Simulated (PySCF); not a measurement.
# C5H12O (2-methyl-2-butanol) at 6 levels

We compute a comparison of 6 runs (B3LYP/6-31G*, BLYP/6-31G*, PBE/6-31G*, PBE0/6-31G*, revPBE/6-31G*, CCSD(T)/6-31G*) of C5H12O (2-methyl-2-butanol). 

The calculation is run with PySCF 2.14.0.

## Step 1: The system as given

C5H12O has 18 atoms, charge 0, and is taken as a singlet. As SMILES, `CCC(C)(C)O`. The shape is that of a PBE0-D4/def2-TZVP optimisation. This is one conformer, not always the lowest.

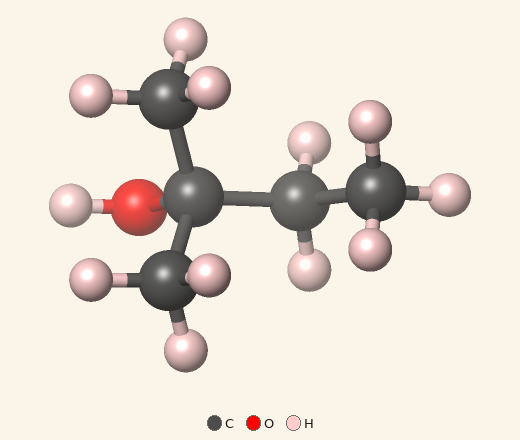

The structure, seen from a chosen angle (carbon dark grey, oxygen red, hydrogen pink).

## Step 2: The energy at B3LYP/6-31G(d) (spherical functions) (run 1)

calc.py

```python
# CCC(C)(C)O
from pyscf import gto, dft

system = gto.Mole()
system.atom = '''
C        1.136810      -0.888300      -1.354630
C       -0.313630      -0.625240      -0.992150
C       -0.544890       0.189150       0.278320
C       -0.002810      -0.521960       1.510590
C        0.041520       1.589630       0.165120
O       -1.966290       0.278370       0.371470
H        1.197520      -1.474600      -2.273900
H        1.657420      -1.451730      -0.576690
H        1.690790       0.037950      -1.524600
H       -0.813730      -0.096750      -1.809720
H       -0.846380      -1.573310      -0.869040
H       -0.437560      -1.520340       1.593310
H       -0.257840       0.038410       2.415490
H        1.084710      -0.614600       1.480180
H       -0.212030       2.180400       1.050910
H       -0.362350       2.099200      -0.712290
H        1.130480       1.568690       0.088010
H       -2.181760       0.785030       1.159620
'''
system.verbose = 4
system.basis = '6-31g*'
system.max_memory = 1860
system.build()

calc0 = dft.RKS(system, xc='b3lyp')
calc0.grids.level = 5
calc0.conv_tol = 1e-10
calc0.kernel()
if not calc0.converged:
    calc0 = calc0.newton().run(calc0.mo_coeff, calc0.mo_occ)

etot = calc0.e_tot
print('E = %.10f Eh' % etot)
```

The run is started by

```console
OMP_NUM_THREADS=1 python calc.py
```

The program printed:

```text
PySCF version 2.14.0

[... 88 lines left out ...]
converged SCF energy = -272.976876279625
E = -272.9768762796 Eh
```

Run time: 44 s. Hardware: 1 thread of Intel Xeon at 2.70GHz, shared host; peak memory 0.59 GiB.

## Step 3: The energy at BLYP/6-31G(d) (spherical functions) (run 2)

run.py

```python
from pyscf import gto, dft

molecule = gto.M(
    atom='''
C        1.136810      -0.888300      -1.354630
C       -0.313630      -0.625240      -0.992150
C       -0.544890       0.189150       0.278320
C       -0.002810      -0.521960       1.510590
C        0.041520       1.589630       0.165120
O       -1.966290       0.278370       0.371470
H        1.197520      -1.474600      -2.273900
H        1.657420      -1.451730      -0.576690
H        1.690790       0.037950      -1.524600
H       -0.813730      -0.096750      -1.809720
H       -0.846380      -1.573310      -0.869040
H       -0.437560      -1.520340       1.593310
H       -0.257840       0.038410       2.415490
H        1.084710      -0.614600       1.480180
H       -0.212030       2.180400       1.050910
H       -0.362350       2.099200      -0.712290
H        1.130480       1.568690       0.088010
H       -2.181760       0.785030       1.159620
''',
    basis='6-31g*',
    spin=0,
    max_memory=1860,
    verbose=4,
)

mf = dft.RKS(molecule, xc='blyp')
mf.conv_tol = 1e-10
mf.grids.level = 5
mf.kernel()
if not mf.converged:
    mf = mf.newton().run(mf.mo_coeff, mf.mo_occ)

e_final = mf.e_tot
print('Final energy', e_final)
```

The run is started by

```console
OMP_NUM_THREADS=1 python run.py
```

The program printed:

```text
PySCF version 2.14.0

[... 90 lines left out ...]
converged SCF energy = -272.814498225479
Final energy -272.81449822547853
```

It took 50 s on 1 thread of Intel Xeon at 2.70GHz, shared host; peak memory 0.59 GiB.

## Step 4: A single-point energy at PBE/6-31G(d) (spherical functions) (run 3)

job.py

```python
# CCC(C)(C)O
from pyscf import gto, dft

system = gto.Mole()
system.atom = [
    ('C', (1.136810, -0.888300, -1.354630)),
    ('C', (-0.313630, -0.625240, -0.992150)),
    ('C', (-0.544890, 0.189150, 0.278320)),
    ('C', (-0.002810, -0.521960, 1.510590)),
    ('C', (0.041520, 1.589630, 0.165120)),
    ('O', (-1.966290, 0.278370, 0.371470)),
    ('H', (1.197520, -1.474600, -2.273900)),
    ('H', (1.657420, -1.451730, -0.576690)),
    ('H', (1.690790, 0.037950, -1.524600)),
    ('H', (-0.813730, -0.096750, -1.809720)),
    ('H', (-0.846380, -1.573310, -0.869040)),
    ('H', (-0.437560, -1.520340, 1.593310)),
    ('H', (-0.257840, 0.038410, 2.415490)),
    ('H', (1.084710, -0.614600, 1.480180)),
    ('H', (-0.212030, 2.180400, 1.050910)),
    ('H', (-0.362350, 2.099200, -0.712290)),
    ('H', (1.130480, 1.568690, 0.088010)),
    ('H', (-2.181760, 0.785030, 1.159620)),
]
system.charge = 0
system.max_memory = 1860
system.basis = '6-31g*'
system.verbose = 3
system.build()

mf = dft.RKS(system, xc='pbe')
mf.conv_tol = 1e-10
mf.grids.level = 5
mf.kernel()
if not mf.converged:
    mf = mf.newton().run(mf.mo_coeff, mf.mo_occ)

etot = mf.e_tot
print('E(%s) = %.9f' % ('PBE', etot))
```

The run is started by

```console
OMP_NUM_THREADS=1 python job.py
```

The program printed:

```text
converged SCF energy = -272.600848861295
E(PBE) = -272.600848861
```

Wall time 48 s (1 thread of Intel Xeon at 2.70GHz, shared host); peak memory 0.59 GiB.

Runs 4 to 5 aren't shown in full; the table further down has their settings and results.

## Step 5: A single-point energy at CCSD(T)/6-31G(d) (spherical functions) (run 6)

job.py

```python
from pyscf import gto, cc

mol = gto.Mole()
mol.atom = '''
C    1.136810  -0.888300  -1.354630
C   -0.313630  -0.625240  -0.992150
C   -0.544890   0.189150   0.278320
C   -0.002810  -0.521960   1.510590
C    0.041520   1.589630   0.165120
O   -1.966290   0.278370   0.371470
H    1.197520  -1.474600  -2.273900
H    1.657420  -1.451730  -0.576690
H    1.690790   0.037950  -1.524600
H   -0.813730  -0.096750  -1.809720
H   -0.846380  -1.573310  -0.869040
H   -0.437560  -1.520340   1.593310
H   -0.257840   0.038410   2.415490
H    1.084710  -0.614600   1.480180
H   -0.212030   2.180400   1.050910
H   -0.362350   2.099200  -0.712290
H    1.130480   1.568690   0.088010
H   -2.181760   0.785030   1.159620
'''
mol.charge = 0
mol.max_memory = 1860
mol.basis = '6-31g*'
mol.verbose = 3
mol.build()

mf = mol.RHF()
mf.conv_tol = 1e-10
mf.kernel()
if not mf.converged:
    mf = mf.newton().run(mf.mo_coeff, mf.mo_occ)

mycc = cc.CCSD(mf, frozen=6)
mycc.kernel()
e_t = mycc.ccsd_t()
e_tot = mycc.e_tot + e_t
print('E = %.10f Eh' % e_tot)
```

The run is started by

```console
OMP_NUM_THREADS=1 python job.py
```

The program printed:

```text
converged SCF energy = -271.182302951412
E(CCSD) = -272.0845157900742  E_corr = -0.9022128386623355
CCSD(T) correction = -0.0241558889139689
E = -272.1086716790 Eh
```

Wall time 2.2 min (1 thread of Intel Xeon at 2.70GHz, shared host); peak memory 1 GiB.

## Step 6: Overview of the runs

| run | level | integration grid | frozen core orbitals | energy (Eh) | dipole moment (D) of the reference | HOMO energy (eV) | LUMO energy (eV) | wall time |
| --- | --- | --- | --- | --- | --- | --- | --- | --- |
| 1 | B3LYP/6-31G* (spherical functions) | 5 | – | -272.976876 | 1.42 | -7.05 | 1.93 | 44 s |
| 2 | BLYP/6-31G* (spherical functions) | 5 | – | -272.814498 | 1.34 | -5.45 | 1.33 | 50 s |
| 3 | PBE/6-31G* (spherical functions) | 5 | – | -272.600849 | 1.34 | -5.57 | 1.32 | 48 s |
| 4 | PBE0/6-31G* (spherical functions) | 5 | – | -272.649585 | 1.44 | -7.36 | 2.27 | 36 s |
| 5 | revPBE/6-31G* (spherical functions) | 5 | – | -272.876452 | 1.34 | -5.53 | 1.46 | 49 s |
| 6 | CCSD(T)/6-31G* (spherical functions) | – | 6 | -272.108672 | 1.63 | -11.60 | 5.68 | 2.2 min |

## Step 7: Summary of results

| quantity | value |
| --- | --- |
| run 6: total energy | -272.10867 Eh |
| run 6: dipole moment (Hartree–Fock density) | 1.63 D |
| run 6: HOMO energy (Hartree–Fock orbitals) | -11.60 eV |
| run 6: LUMO energy (Hartree–Fock orbitals) | 5.68 eV |
| run 6: HOMO–LUMO gap (Hartree–Fock orbitals) | 17.28 eV |
| run 6: correlation energy (6 core orbitals frozen) | -926.4 mEh |
| run 6: (T) correction | -24.16 mEh |
| run 6: T1 diagnostic | 0.009 |

Over runs 1, 2, 3, 4, 5 the dipole moment (its size) runs from 1.34 D (BLYP/6-31G*) to 1.44 D (PBE0/6-31G*). Over runs 1, 2, 3, 4, 5 the HOMO–LUMO gap runs from 6.78 eV (BLYP/6-31G*) to 9.63 eV (PBE0/6-31G*). Totals of different functionals can't be ranked against each other. All runs together took 6 min, the longest 2.2 min.
